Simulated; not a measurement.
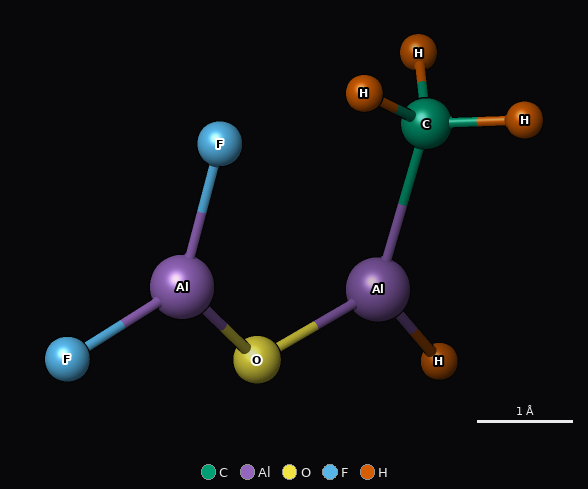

The structure as given in the input (ball-and-stick view, seen at a tilt). Sticks mark near contacts. Bond lengths as drawn: Al–C 1.91 Å, Al–F 1.63 Å, Al–H 1.50 Å, Al–O 1.68 Å and C–H 1.09 to 1.10 Å.

**Run report: CH$_{4}$Al$_{2}$F$_{2}$O, molecular dynamics (part 1 of 4)**

- system: CH$_{4}$Al$_{2}$F$_{2}$O
- method: RKS PBE0/STO-3G

It belongs to a series of runs on one base structure; here: dynamics from the start.

**Log**
```
Engine: dft, aarch64-unknown-linux-gnu
Functional definition: PBE0
  parameter a = 0.25
  parameter kappa = 0.804
  parameter beta = 0.06672455060314922
  exchange = (1 - a)*pbe_x(kappa = kappa, mu = beta*pi^2/3) + a*exact_x
  correlation = pbe_c(beta = beta)
these checks for a lower state are left out or cut short: stability, starts, cluster_reference, orbital_swaps, neighbouring_geometries, increment
585 factors; integrals over basis functions are off by at most 1.7e-5 eV
mean field evaluation 1: about -21483.5273 eV, gradient 3.9e1 eV
mean field evaluation 2: about -21479.2419 eV, gradient 6.0e1 eV
mean field evaluation 4: about -21488.8495 eV, gradient 2.3e0 eV
mean field evaluation 8: about -21488.8335 eV, gradient 8.9e-2 eV
mean field evaluation 16: about -21488.8335 eV, gradient 2.6e-6 eV
mean field -21488.83351167 eV, -789.7000658995 hartree, gradient 2.6e-6 eV, S^2 0.000000; 0 other end points of the search recorded, 0 dependent functions left out
the calculation of the forces begins
reference -21488.83352878 eV, -789.7000665283 hartree; 31, 31 occupied and 11, 11 virtual orbitals, 585 factors
md step     0: t =     0.00 fs  T =   270.0 K  F+E_penalty+E_count = -21488.83351167 eV  E_kin = 0.349002 eV  (14 SCF iters)
these checks for a lower state are left out or cut short: stability, starts, cluster_reference, orbital_swaps, neighbouring_geometries, increment
585 factors; integrals over basis functions are off by at most 1.7e-5 eV
mean field -21488.82980928 eV, -789.6999298392 hartree, gradient 1.2e-6 eV, S^2 0.000000; 0 other end points of the search recorded, 0 dependent functions left out
the calculation of the forces begins
reference -21488.82982638 eV, -789.6999304676 hartree; 31, 31 occupied and 11, 11 virtual orbitals, 585 factors
md step     1: t =     0.50 fs  T =   274.2 K  F+E_penalty+E_count = -21488.82980928 eV  E_kin = 0.354392 eV  (20 SCF iters)
[... from here on the SCF iterations and repeated set-up lines of each step are left out, up to the last step ...]
md step     2: t =     1.00 fs  T =   243.7 K  F+E_penalty+E_count = -21488.82078592 eV  E_kin = 0.314998 eV  (20 SCF iters)
md step     3: t =     1.50 fs  T =   234.4 K  F+E_penalty+E_count = -21488.81085749 eV  E_kin = 0.303026 eV  (14 SCF iters)
md step     4: t =     2.00 fs  T =   239.3 K  F+E_penalty+E_count = -21488.80187521 eV  E_kin = 0.309291 eV  (13 SCF iters)
md step     5: t =     2.50 fs  T =   253.9 K  F+E_penalty+E_count = -21488.79439102 eV  E_kin = 0.328148 eV  (20 SCF iters)
md step     6: t =     3.00 fs  T =   239.0 K  F+E_penalty+E_count = -21488.78459833 eV  E_kin = 0.308907 eV  (20 SCF iters)
md step     7: t =     3.50 fs  T =   232.6 K  F+E_penalty+E_count = -21488.77275872 eV  E_kin = 0.300699 eV  (14 SCF iters)
md step     8: t =     4.00 fs  T =   226.4 K  F+E_penalty+E_count = -21488.75821740 eV  E_kin = 0.292617 eV  (13 SCF iters)
md step     9: t =     4.50 fs  T =   238.7 K  F+E_penalty+E_count = -21488.74046568 eV  E_kin = 0.308507 eV  (14 SCF iters)
md step    10: t =     5.00 fs  T =   300.9 K  F+E_penalty+E_count = -21488.71712589 eV  E_kin = 0.388977 eV  (20 SCF iters)
md step    11: t =     5.50 fs  T =   265.8 K  F+E_penalty+E_count = -21488.69135775 eV  E_kin = 0.343530 eV  (20 SCF iters)
md step    12: t =     6.00 fs  T =   245.9 K  F+E_penalty+E_count = -21488.67145233 eV  E_kin = 0.317845 eV  (14 SCF iters)
md step    13: t =     6.50 fs  T =   244.9 K  F+E_penalty+E_count = -21488.65907311 eV  E_kin = 0.316554 eV  (13 SCF iters)
md step    14: t =     7.00 fs  T =   275.1 K  F+E_penalty+E_count = -21488.64957157 eV  E_kin = 0.355616 eV  (13 SCF iters)
md step    15: t =     7.50 fs  T =   263.1 K  F+E_penalty+E_count = -21488.63794207 eV  E_kin = 0.340130 eV  (20 SCF iters)
md step    16: t =     8.00 fs  T =   232.4 K  F+E_penalty+E_count = -21488.62743276 eV  E_kin = 0.300415 eV  (14 SCF iters)
md step    17: t =     8.50 fs  T =   256.9 K  F+E_penalty+E_count = -21488.61809382 eV  E_kin = 0.332059 eV  (14 SCF iters)
md step    18: t =     9.00 fs  T =   214.3 K  F+E_penalty+E_count = -21488.60677083 eV  E_kin = 0.277000 eV  (14 SCF iters)
md step    19: t =     9.50 fs  T =   230.4 K  F+E_penalty+E_count = -21488.59928583 eV  E_kin = 0.297857 eV  (13 SCF iters)
md step    20: t =    10.00 fs  T =   230.4 K  F+E_penalty+E_count = -21488.59845196 eV  E_kin = 0.297805 eV  (13 SCF iters)
md step    21: t =    10.50 fs  T =   236.9 K  F+E_penalty+E_count = -21488.60611147 eV  E_kin = 0.306219 eV  (14 SCF iters)
md step    22: t =    11.00 fs  T =   227.6 K  F+E_penalty+E_count = -21488.61892640 eV  E_kin = 0.294199 eV  (14 SCF iters)
md step    23: t =    11.50 fs  T =   254.8 K  F+E_penalty+E_count = -21488.63163400 eV  E_kin = 0.329404 eV  (20 SCF iters)
md step    24: t =    12.00 fs  T =   268.3 K  F+E_penalty+E_count = -21488.63776331 eV  E_kin = 0.346754 eV  (20 SCF iters)
md step    25: t =    12.50 fs  T =   271.7 K  F+E_penalty+E_count = -21488.63182974 eV  E_kin = 0.351200 eV  (20 SCF iters)
md step    26: t =    13.00 fs  T =   246.3 K  F+E_penalty+E_count = -21488.61380848 eV  E_kin = 0.318384 eV  (20 SCF iters)
md step    27: t =    13.50 fs  T =   215.7 K  F+E_penalty+E_count = -21488.59550497 eV  E_kin = 0.278783 eV  (20 SCF iters)
md step    28: t =    14.00 fs  T =   211.1 K  F+E_penalty+E_count = -21488.58669944 eV  E_kin = 0.272923 eV  (20 SCF iters)
md step    29: t =    14.50 fs  T =   234.0 K  F+E_penalty+E_count = -21488.59051493 eV  E_kin = 0.302478 eV  (20 SCF iters)
md step    30: t =    15.00 fs  T =   273.5 K  F+E_penalty+E_count = -21488.60560157 eV  E_kin = 0.353466 eV  (20 SCF iters)
md step    31: t =    15.50 fs  T =   292.2 K  F+E_penalty+E_count = -21488.62162073 eV  E_kin = 0.377686 eV  (20 SCF iters)
md step    32: t =    16.00 fs  T =   300.0 K  F+E_penalty+E_count = -21488.62961196 eV  E_kin = 0.387809 eV  (20 SCF iters)
md step    33: t =    16.50 fs  T =   297.3 K  F+E_penalty+E_count = -21488.62792354 eV  E_kin = 0.384294 eV  (20 SCF iters)
md step    34: t =    17.00 fs  T =   289.8 K  F+E_penalty+E_count = -21488.61816921 eV  E_kin = 0.374573 eV  (20 SCF iters)
md step    35: t =    17.50 fs  T =   263.6 K  F+E_penalty+E_count = -21488.60566741 eV  E_kin = 0.340686 eV  (20 SCF iters)
md step    36: t =    18.00 fs  T =   231.8 K  F+E_penalty+E_count = -21488.59261832 eV  E_kin = 0.299627 eV  (20 SCF iters)
md step    37: t =    18.50 fs  T =   201.1 K  F+E_penalty+E_count = -21488.58095589 eV  E_kin = 0.259998 eV  (14 SCF iters)
md step    38: t =    19.00 fs  T =   208.0 K  F+E_penalty+E_count = -21488.57121298 eV  E_kin = 0.268866 eV  (14 SCF iters)
md step    39: t =    19.50 fs  T =   221.2 K  F+E_penalty+E_count = -21488.56608601 eV  E_kin = 0.285963 eV  (14 SCF iters)
md step    40: t =    20.00 fs  T =   201.5 K  F+E_penalty+E_count = -21488.56544168 eV  E_kin = 0.260464 eV  (13 SCF iters)
md step    41: t =    20.50 fs  T =   206.1 K  F+E_penalty+E_count = -21488.56776178 eV  E_kin = 0.266434 eV  (13 SCF iters)
md step    42: t =    21.00 fs  T =   201.0 K  F+E_penalty+E_count = -21488.57057337 eV  E_kin = 0.259781 eV  (14 SCF iters)
md step    43: t =    21.50 fs  T =   207.3 K  F+E_penalty+E_count = -21488.57160246 eV  E_kin = 0.267973 eV  (20 SCF iters)
md step    44: t =    22.00 fs  T =   195.2 K  F+E_penalty+E_count = -21488.56904630 eV  E_kin = 0.252277 eV  (20 SCF iters)
md step    45: t =    22.50 fs  T =   194.8 K  F+E_penalty+E_count = -21488.55811740 eV  E_kin = 0.251844 eV  (20 SCF iters)
md step    46: t =    23.00 fs  T =   147.4 K  F+E_penalty+E_count = -21488.54050904 eV  E_kin = 0.190550 eV  (20 SCF iters)
md step    47: t =    23.50 fs  T =   116.7 K  F+E_penalty+E_count = -21488.52474614 eV  E_kin = 0.150801 eV  (12 SCF iters)
md step    48: t =    24.00 fs  T =   128.4 K  F+E_penalty+E_count = -21488.51361133 eV  E_kin = 0.165955 eV  (13 SCF iters)
md step    49: t =    24.50 fs  T =   151.4 K  F+E_penalty+E_count = -21488.51609415 eV  E_kin = 0.195762 eV  (14 SCF iters)
md step    50: t =    25.00 fs  T =   119.9 K  F+E_penalty+E_count = -21488.52888309 eV  E_kin = 0.155042 eV  (14 SCF iters)
md step    51: t =    25.50 fs  T =   134.2 K  F+E_penalty+E_count = -21488.54431633 eV  E_kin = 0.173495 eV  (14 SCF iters)
md step    52: t =    26.00 fs  T =   155.9 K  F+E_penalty+E_count = -21488.56067305 eV  E_kin = 0.201473 eV  (14 SCF iters)
md step    53: t =    26.50 fs  T =   175.1 K  F+E_penalty+E_count = -21488.57898247 eV  E_kin = 0.226316 eV  (20 SCF iters)
md step    54: t =    27.00 fs  T =   154.8 K  F+E_penalty+E_count = -21488.59860878 eV  E_kin = 0.200044 eV  (20 SCF iters)
md step    55: t =    27.50 fs  T =   211.1 K  F+E_penalty+E_count = -21488.61632830 eV  E_kin = 0.272894 eV  (20 SCF iters)
md step    56: t =    28.00 fs  T =   224.6 K  F+E_penalty+E_count = -21488.62978481 eV  E_kin = 0.290309 eV  (20 SCF iters)
md step    57: t =    28.50 fs  T =   226.5 K  F+E_penalty+E_count = -21488.63805210 eV  E_kin = 0.292807 eV  (20 SCF iters)
md step    58: t =    29.00 fs  T =   242.7 K  F+E_penalty+E_count = -21488.64747652 eV  E_kin = 0.313668 eV  (20 SCF iters)
md step    59: t =    29.50 fs  T =   273.4 K  F+E_penalty+E_count = -21488.65848458 eV  E_kin = 0.353408 eV  (20 SCF iters)
md step    60: t =    30.00 fs  T =   301.2 K  F+E_penalty+E_count = -21488.66901138 eV  E_kin = 0.389368 eV  (20 SCF iters)
md step    61: t =    30.50 fs  T =   321.6 K  F+E_penalty+E_count = -21488.67754007 eV  E_kin = 0.415689 eV  (19 SCF iters)
md step    62: t =    31.00 fs  T =   322.5 K  F+E_penalty+E_count = -21488.67938695 eV  E_kin = 0.416826 eV  (20 SCF iters)
md step    63: t =    31.50 fs  T =   320.1 K  F+E_penalty+E_count = -21488.67227419 eV  E_kin = 0.413749 eV  (20 SCF iters)
md step    64: t =    32.00 fs  T =   286.4 K  F+E_penalty+E_count = -21488.66130143 eV  E_kin = 0.370252 eV  (19 SCF iters)
md step    65: t =    32.50 fs  T =   281.8 K  F+E_penalty+E_count = -21488.64801664 eV  E_kin = 0.364272 eV  (19 SCF iters)
md step    66: t =    33.00 fs  T =   262.9 K  F+E_penalty+E_count = -21488.63039971 eV  E_kin = 0.339784 eV  (19 SCF iters)
md step    67: t =    33.50 fs  T =   226.3 K  F+E_penalty+E_count = -21488.60840202 eV  E_kin = 0.292464 eV  (19 SCF iters)
md step    68: t =    34.00 fs  T =   246.0 K  F+E_penalty+E_count = -21488.58527270 eV  E_kin = 0.318019 eV  (19 SCF iters)
md step    69: t =    34.50 fs  T =   252.0 K  F+E_penalty+E_count = -21488.56613839 eV  E_kin = 0.325765 eV  (19 SCF iters)
md step    70: t =    35.00 fs  T =   276.3 K  F+E_penalty+E_count = -21488.55256570 eV  E_kin = 0.357116 eV  (19 SCF iters)
md step    71: t =    35.50 fs  T =   272.0 K  F+E_penalty+E_count = -21488.54198649 eV  E_kin = 0.351543 eV  (19 SCF iters)
md step    72: t =    36.00 fs  T =   298.0 K  F+E_penalty+E_count = -21488.53456992 eV  E_kin = 0.385156 eV  (19 SCF iters)
md step    73: t =    36.50 fs  T =   295.5 K  F+E_penalty+E_count = -21488.53115003 eV  E_kin = 0.381908 eV  (19 SCF iters)
md step    74: t =    37.00 fs  T =   294.4 K  F+E_penalty+E_count = -21488.53137550 eV  E_kin = 0.380544 eV  (19 SCF iters)
md step    75: t =    37.50 fs  T =   283.0 K  F+E_penalty+E_count = -21488.53193487 eV  E_kin = 0.365755 eV  (19 SCF iters)
md step    76: t =    38.00 fs  T =   279.9 K  F+E_penalty+E_count = -21488.53838712 eV  E_kin = 0.361812 eV  (18 SCF iters)
md step    77: t =    38.50 fs  T =   281.1 K  F+E_penalty+E_count = -21488.55185476 eV  E_kin = 0.363414 eV  (18 SCF iters)
md step    78: t =    39.00 fs  T =   306.9 K  F+E_penalty+E_count = -21488.56069840 eV  E_kin = 0.396762 eV  (18 SCF iters)
md step    79: t =    39.50 fs  T =   339.0 K  F+E_penalty+E_count = -21488.55568606 eV  E_kin = 0.438172 eV  (18 SCF iters)
md step    80: t =    40.00 fs  T =   340.2 K  F+E_penalty+E_count = -21488.54025138 eV  E_kin = 0.439711 eV  (18 SCF iters)
md step    81: t =    40.50 fs  T =   327.4 K  F+E_penalty+E_count = -21488.52530440 eV  E_kin = 0.423178 eV  (18 SCF iters)
md step    82: t =    41.00 fs  T =   326.5 K  F+E_penalty+E_count = -21488.51549653 eV  E_kin = 0.421997 eV  (18 SCF iters)
md step    83: t =    41.50 fs  T =   410.1 K  F+E_penalty+E_count = -21488.51789624 eV  E_kin = 0.530110 eV  (18 SCF iters)
md step    84: t =    42.00 fs  T =   408.3 K  F+E_penalty+E_count = -21488.53231657 eV  E_kin = 0.527751 eV  (18 SCF iters)
md step    85: t =    42.50 fs  T =   448.9 K  F+E_penalty+E_count = -21488.55393148 eV  E_kin = 0.580252 eV  (18 SCF iters)
md step    86: t =    43.00 fs  T =   441.9 K  F+E_penalty+E_count = -21488.57384414 eV  E_kin = 0.571178 eV  (18 SCF iters)
md step    87: t =    43.50 fs  T =   433.7 K  F+E_penalty+E_count = -21488.58721084 eV  E_kin = 0.560576 eV  (18 SCF iters)
md step    88: t =    44.00 fs  T =   423.1 K  F+E_penalty+E_count = -21488.59513755 eV  E_kin = 0.546868 eV  (19 SCF iters)
md step    89: t =    44.50 fs  T =   421.7 K  F+E_penalty+E_count = -21488.59635682 eV  E_kin = 0.545128 eV  (19 SCF iters)
md step    90: t =    45.00 fs  T =   390.2 K  F+E_penalty+E_count = -21488.59212929 eV  E_kin = 0.504341 eV  (19 SCF iters)
md step    91: t =    45.50 fs  T =   378.4 K  F+E_penalty+E_count = -21488.59515490 eV  E_kin = 0.489155 eV  (19 SCF iters)
md step    92: t =    46.00 fs  T =   377.9 K  F+E_penalty+E_count = -21488.60645594 eV  E_kin = 0.488414 eV  (20 SCF iters)
md step    93: t =    46.50 fs  T =   355.6 K  F+E_penalty+E_count = -21488.62216553 eV  E_kin = 0.459711 eV  (20 SCF iters)
md step    94: t =    47.00 fs  T =   312.1 K  F+E_penalty+E_count = -21488.63524861 eV  E_kin = 0.403445 eV  (20 SCF iters)
md step    95: t =    47.50 fs  T =   309.4 K  F+E_penalty+E_count = -21488.64159330 eV  E_kin = 0.399874 eV  (19 SCF iters)
md step    96: t =    48.00 fs  T =   287.0 K  F+E_penalty+E_count = -21488.64216065 eV  E_kin = 0.371021 eV  (20 SCF iters)
md step    97: t =    48.50 fs  T =   274.7 K  F+E_penalty+E_count = -21488.63635879 eV  E_kin = 0.355067 eV  (20 SCF iters)
md step    98: t =    49.00 fs  T =   280.0 K  F+E_penalty+E_count = -21488.61930637 eV  E_kin = 0.361867 eV  (20 SCF iters)
md step    99: t =    49.50 fs  T =   278.4 K  F+E_penalty+E_count = -21488.58817608 eV  E_kin = 0.359847 eV  (20 SCF iters)
md step   100: t =    50.00 fs  T =   262.5 K  F+E_penalty+E_count = -21488.54907580 eV  E_kin = 0.339315 eV  (20 SCF iters)
md step   101: t =    50.50 fs  T =   233.6 K  F+E_penalty+E_count = -21488.51076841 eV  E_kin = 0.301916 eV  (19 SCF iters)
md step   102: t =    51.00 fs  T =   235.8 K  F+E_penalty+E_count = -21488.47473545 eV  E_kin = 0.304782 eV  (19 SCF iters)
md step   103: t =    51.50 fs  T =   219.2 K  F+E_penalty+E_count = -21488.44210529 eV  E_kin = 0.283372 eV  (19 SCF iters)
md step   104: t =    52.00 fs  T =   213.4 K  F+E_penalty+E_count = -21488.42082925 eV  E_kin = 0.275871 eV  (20 SCF iters)
md step   105: t =    52.50 fs  T =   220.2 K  F+E_penalty+E_count = -21488.42230797 eV  E_kin = 0.284620 eV  (20 SCF iters)
md step   106: t =    53.00 fs  T =   216.6 K  F+E_penalty+E_count = -21488.44334071 eV  E_kin = 0.280008 eV  (19 SCF iters)
md step   107: t =    53.50 fs  T =   257.8 K  F+E_penalty+E_count = -21488.46936342 eV  E_kin = 0.333281 eV  (19 SCF iters)
md step   108: t =    54.00 fs  T =   268.4 K  F+E_penalty+E_count = -21488.48734187 eV  E_kin = 0.346964 eV  (19 SCF iters)
md step   109: t =    54.50 fs  T =   255.1 K  F+E_penalty+E_count = -21488.49745164 eV  E_kin = 0.329741 eV  (19 SCF iters)
md step   110: t =    55.00 fs  T =   260.5 K  F+E_penalty+E_count = -21488.50380144 eV  E_kin = 0.336695 eV  (19 SCF iters)
md step   111: t =    55.50 fs  T =   292.7 K  F+E_penalty+E_count = -21488.51166236 eV  E_kin = 0.378376 eV  (19 SCF iters)
md step   112: t =    56.00 fs  T =   291.3 K  F+E_penalty+E_count = -21488.52658184 eV  E_kin = 0.376596 eV  (19 SCF iters)
md step   113: t =    56.50 fs  T =   324.6 K  F+E_penalty+E_count = -21488.55014850 eV  E_kin = 0.419534 eV  (19 SCF iters)
md step   114: t =    57.00 fs  T =   314.3 K  F+E_penalty+E_count = -21488.58115923 eV  E_kin = 0.406264 eV  (19 SCF iters)
md step   115: t =    57.50 fs  T =   317.6 K  F+E_penalty+E_count = -21488.61647358 eV  E_kin = 0.410488 eV  (20 SCF iters)
md step   116: t =    58.00 fs  T =   345.0 K  F+E_penalty+E_count = -21488.64847554 eV  E_kin = 0.445934 eV  (20 SCF iters)
md step   117: t =    58.50 fs  T =   355.1 K  F+E_penalty+E_count = -21488.66604193 eV  E_kin = 0.459008 eV  (20 SCF iters)
md step   118: t =    59.00 fs  T =   358.7 K  F+E_penalty+E_count = -21488.66547085 eV  E_kin = 0.463614 eV  (20 SCF iters)
md step   119: t =    59.50 fs  T =   342.6 K  F+E_penalty+E_count = -21488.64465240 eV  E_kin = 0.442869 eV  (19 SCF iters)
md step   120: t =    60.00 fs  T =   282.5 K  F+E_penalty+E_count = -21488.61253160 eV  E_kin = 0.365154 eV  (20 SCF iters)
md step   121: t =    60.50 fs  T =   254.1 K  F+E_penalty+E_count = -21488.57993212 eV  E_kin = 0.328416 eV  (20 SCF iters)
md step   122: t =    61.00 fs  T =   201.3 K  F+E_penalty+E_count = -21488.55285949 eV  E_kin = 0.260182 eV  (20 SCF iters)
md step   123: t =    61.50 fs  T =   195.6 K  F+E_penalty+E_count = -21488.53470198 eV  E_kin = 0.252790 eV  (14 SCF iters)
md step   124: t =    62.00 fs  T =   169.6 K  F+E_penalty+E_count = -21488.52390486 eV  E_kin = 0.219257 eV  (14 SCF iters)
md step   125: t =    62.50 fs  T =   184.6 K  F+E_penalty+E_count = -21488.52224685 eV  E_kin = 0.238588 eV  (14 SCF iters)
md step   126: t =    63.00 fs  T =   193.9 K  F+E_penalty+E_count = -21488.52969899 eV  E_kin = 0.250629 eV  (20 SCF iters)
md step   127: t =    63.50 fs  T =   190.8 K  F+E_penalty+E_count = -21488.53992912 eV  E_kin = 0.246677 eV  (20 SCF iters)
md step   128: t =    64.00 fs  T =   181.0 K  F+E_penalty+E_count = -21488.54688416 eV  E_kin = 0.233965 eV  (20 SCF iters)
md step   129: t =    64.50 fs  T =   178.2 K  F+E_penalty+E_count = -21488.54999030 eV  E_kin = 0.230293 eV  (20 SCF iters)
md step   130: t =    65.00 fs  T =   171.0 K  F+E_penalty+E_count = -21488.54990232 eV  E_kin = 0.221031 eV  (14 SCF iters)
md step   131: t =    65.50 fs  T =   182.9 K  F+E_penalty+E_count = -21488.54995824 eV  E_kin = 0.236375 eV  (14 SCF iters)
md step   132: t =    66.00 fs  T =   186.8 K  F+E_penalty+E_count = -21488.55875250 eV  E_kin = 0.241440 eV  (13 SCF iters)
md step   133: t =    66.50 fs  T =   194.4 K  F+E_penalty+E_count = -21488.57851191 eV  E_kin = 0.251335 eV  (14 SCF iters)
md step   134: t =    67.00 fs  T =   215.0 K  F+E_penalty+E_count = -21488.60911150 eV  E_kin = 0.277918 eV  (14 SCF iters)
md step   135: t =    67.50 fs  T =   246.0 K  F+E_penalty+E_count = -21488.64276279 eV  E_kin = 0.317974 eV  (20 SCF iters)
md step   136: t =    68.00 fs  T =   312.8 K  F+E_penalty+E_count = -21488.66939924 eV  E_kin = 0.404337 eV  (19 SCF iters)
md step   137: t =    68.50 fs  T =   296.9 K  F+E_penalty+E_count = -21488.68374353 eV  E_kin = 0.383789 eV  (19 SCF iters)
md step   138: t =    69.00 fs  T =   316.4 K  F+E_penalty+E_count = -21488.67926758 eV  E_kin = 0.408966 eV  (19 SCF iters)
md step   139: t =    69.50 fs  T =   301.2 K  F+E_penalty+E_count = -21488.65517102 eV  E_kin = 0.389277 eV  (19 SCF iters)
md step   140: t =    70.00 fs  T =   287.4 K  F+E_penalty+E_count = -21488.61837209 eV  E_kin = 0.371525 eV  (19 SCF iters)
md step   141: t =    70.50 fs  T =   251.4 K  F+E_penalty+E_count = -21488.58052235 eV  E_kin = 0.324931 eV  (18 SCF iters)
md step   142: t =    71.00 fs  T =   214.1 K  F+E_penalty+E_count = -21488.56180258 eV  E_kin = 0.276778 eV  (13 SCF iters)
md step   143: t =    71.50 fs  T =   260.2 K  F+E_penalty+E_count = -21488.56729934 eV  E_kin = 0.336350 eV  (13 SCF iters)
md step   144: t =    72.00 fs  T =   279.1 K  F+E_penalty+E_count = -21488.58789750 eV  E_kin = 0.360712 eV  (19 SCF iters)
md step   145: t =    72.50 fs  T =   275.2 K  F+E_penalty+E_count = -21488.60995736 eV  E_kin = 0.355696 eV  (20 SCF iters)
md step   146: t =    73.00 fs  T =   254.7 K  F+E_penalty+E_count = -21488.62303539 eV  E_kin = 0.329242 eV  (20 SCF iters)
md step   147: t =    73.50 fs  T =   285.2 K  F+E_penalty+E_count = -21488.62683622 eV  E_kin = 0.368606 eV  (19 SCF iters)
md step   148: t =    74.00 fs  T =   239.5 K  F+E_penalty+E_count = -21488.61504806 eV  E_kin = 0.309591 eV  (19 SCF iters)
md step   149: t =    74.50 fs  T =   207.4 K  F+E_penalty+E_count = -21488.59203134 eV  E_kin = 0.268117 eV  (19 SCF iters)
md step   150: t =    75.00 fs  T =   159.0 K  F+E_penalty+E_count = -21488.56833964 eV  E_kin = 0.205565 eV  (19 SCF iters)
md step   151: t =    75.50 fs  T =   144.7 K  F+E_penalty+E_count = -21488.55413493 eV  E_kin = 0.187007 eV  (14 SCF iters)
md step   152: t =    76.00 fs  T =   173.1 K  F+E_penalty+E_count = -21488.55637109 eV  E_kin = 0.223770 eV  (14 SCF iters)
md step   153: t =    76.50 fs  T =   212.3 K  F+E_penalty+E_count = -21488.57387200 eV  E_kin = 0.274434 eV  (14 SCF iters)
md step   154: t =    77.00 fs  T =   261.5 K  F+E_penalty+E_count = -21488.59606333 eV  E_kin = 0.337962 eV  (20 SCF iters)
md step   155: t =    77.50 fs  T =   268.8 K  F+E_penalty+E_count = -21488.60831697 eV  E_kin = 0.347455 eV  (18 SCF iters)
md step   156: t =    78.00 fs  T =   275.4 K  F+E_penalty+E_count = -21488.61187790 eV  E_kin = 0.355999 eV  (18 SCF iters)
```

Run time: the PBE0/STO-3G dynamics run behind this (10 atoms in its input) took 19 min of wall time on one thread of Arm Neoverse V1, with a peak memory of 0.095 GiB. Command: `dft run input.yaml --threads 1 --pin off --max-ram 2048MiB --backend cpu --events-out ev --progress --plain --runs-dir out`. The host was shared, and the program was a development build.
